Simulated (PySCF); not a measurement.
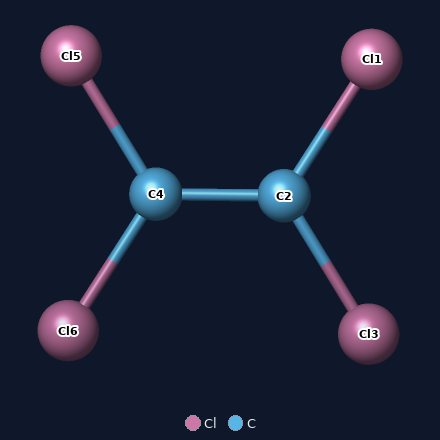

C₂Cl₄, SMILES ClC(Cl)=C(Cl)Cl. Vertical core-electron binding energies by ΔSCF (SCAN, def2-TZVP on the ionised atom, pcseg-1 elsewhere, spin-free X2C; PySCF, at a PBE0-D3(BJ)/def2-SVP geometry (no frequency check)), gas phase, against the vacuum level. One atom of each kind was ionised; within a panel, areas follow the number of like atoms and 2j + 1 (2p levels are split by first-order spin-orbit coupling, an approximation), each panel is scaled alone, Gaussians of 0.4 eV full width. Only the regions named are shown.

> Predict the Cl 2p, C 1s and Cl 1s photoelectron lines.

```tsv
level	atoms	binding energy (eV)
Cl 2p1/2	Cl1, Cl3, Cl5, Cl6	209.3
Cl 2p3/2	Cl1, Cl3, Cl5, Cl6	207.7
C 1s	C2, C4	294.1
Cl 1s	Cl1, Cl3, Cl5, Cl6	2833.9
```

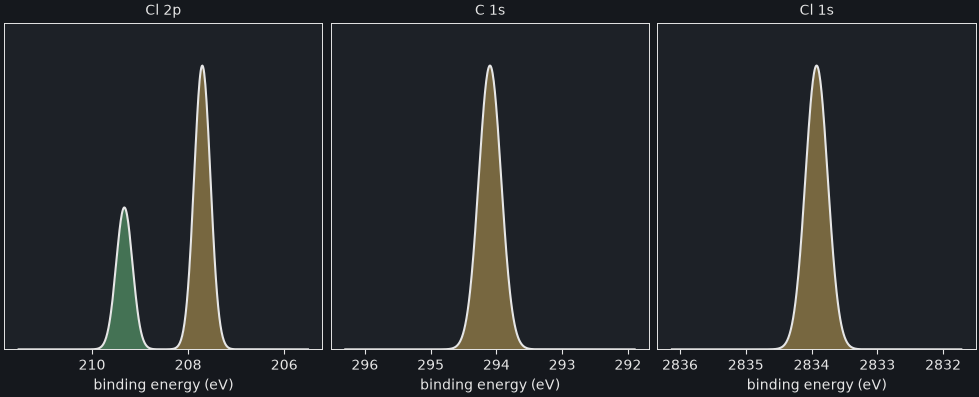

Cost: the PySCF run behind this (6 atoms in its input) took 4.6 s of wall time on one thread of AMD EPYC 9R45, with a peak memory of 0.38 GiB. The host was shared, so the time is rough.
